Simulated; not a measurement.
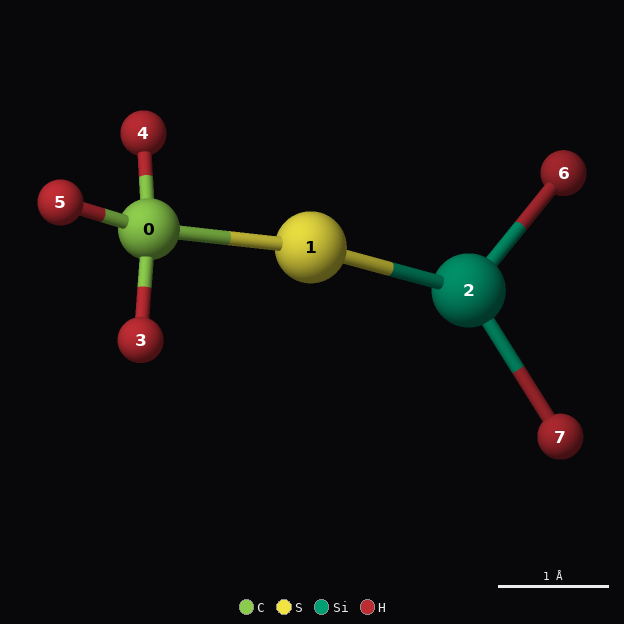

The picture shows the input geometry. Atoms are numbered from 0, in the order of the input.

Input file:

```yaml
crystal:
  periodic: [false, false, false]
  atoms:
    - {symbol: C, position_ang: [-0.931050, 1.263185, -0.364168]}
    - {symbol: S, position_ang: [0.074260, 0.028238, 0.117079]}
    - {symbol: Si, position_ang: [1.063255, -1.466371, 0.359189]}
    - {symbol: H, position_ang: [-1.807471, 0.688585, -0.336282]}
    - {symbol: H, position_ang: [-0.174307, 1.784874, -0.533020]}
    - {symbol: H, position_ang: [-1.445260, 2.100792, -0.525213]}
    - {symbol: H, position_ang: [2.643827, -1.495316, 0.522096]}
    - {symbol: H, position_ang: [0.576748, -2.903987, 0.760318]}
basis:
  gaussian: {orbitals: def2-SVPD}
total_charge: -1
hamiltonian: {xc: pbe, dispersion: d4}
relax: {f_tol: 0.03, max_steps: 250}
```

Command:

```sh
dft run in.yaml --threads 2 --pin off --events-out ev --progress --plain --max-ram 4352MiB
```

Result (its end):

```
987 factors; their error is unknown
mean field -19815.45114512 eV, -728.2043981881 hartree, gradient 1.3e-5 eV, S^2 0.000000; 1 other end points of the search recorded, 0 dependent functions left out
the calculation of the forces begins
reference -19815.45119212 eV, -728.2043999150 hartree; 21, 21 occupied and 90, 90 virtual orbitals, 987 factors
Total energy: -19815.65890957 eV, -728.2120333908 hartree
Atom 0 at    -0.595650     0.970795    -0.361408 Å, force    -0.010337     0.015113     0.013728 eV/Å
Atom 1 at     0.485759    -0.146207    -1.344569 Å, force    -0.002002     0.001194     0.004907 eV/Å
Atom 2 at     1.196082    -1.719213     0.138838 Å, force    -0.005678     0.004876     0.007457 eV/Å
Atom 3 at    -1.443437     0.400413     0.072747 Å, force     0.022772     0.018879    -0.016357 eV/Å
Atom 4 at    -0.993882     1.782435    -1.010159 Å, force     0.007876    -0.025020     0.022905 eV/Å
Atom 5 at    -0.021643     1.421380     0.475191 Å, force    -0.016770    -0.010190    -0.023546 eV/Å
Atom 6 at     1.583664    -0.711066     1.269203 Å, force     0.000789    -0.002333    -0.006397 eV/Å
Atom 7 at    -0.210890    -1.998536     0.760156 Å, force     0.003350    -0.002519    -0.002697 eV/Å
Dipole moment:    -0.502646     0.736796    -0.094488 e Å
```

Time and hardware: the run behind this (8 atoms in its input) needed 39 s of wall time on 2 threads of Intel Xeon Platinum 8488C. The host was shared with other jobs. The program was a development build.
